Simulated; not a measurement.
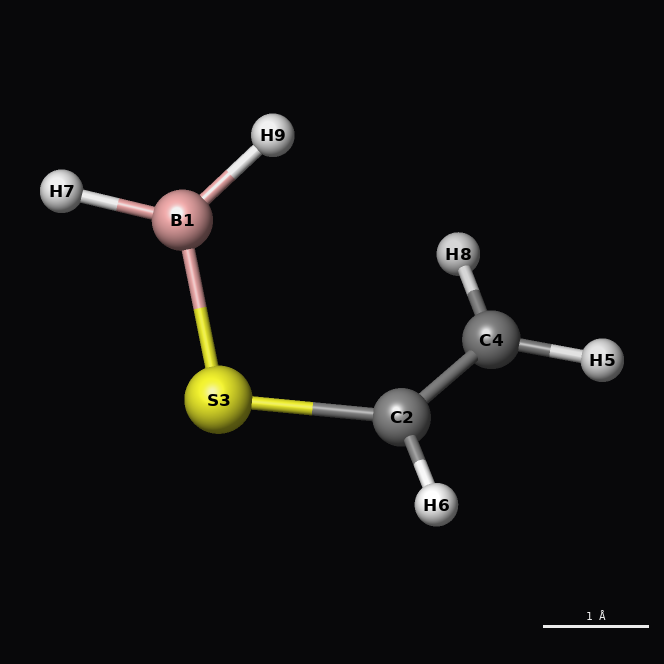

The view is orthographic, and the bar gives the scale. The computed structure is the end point of a PBE0-D4/def2-TZVP optimisation. No frequency run is at hand to confirm it as a minimum.

Give an XYZ file in the frame of the picture: x to the right, y up, z towards the viewer, origin at the mean of the atomic positions.

```xyz
9
C2H5BS
B   -1.58   0.90   0.18
C    0.52  -1.00   0.25
S   -1.24  -0.83   0.24
C    1.38  -0.25  -0.43
H    2.45  -0.45  -0.36
H    0.86  -1.83   0.85
H   -2.74   1.17   0.13
H    1.07   0.57  -1.06
H   -0.71   1.71   0.20
```

The PBE0-D4/def2-TZVP run behind this (9 atoms in its input) took 41 s (wall time) on 2 threads of Arm Neoverse V2. The host was shared, so the time is rough. The program was a development build.
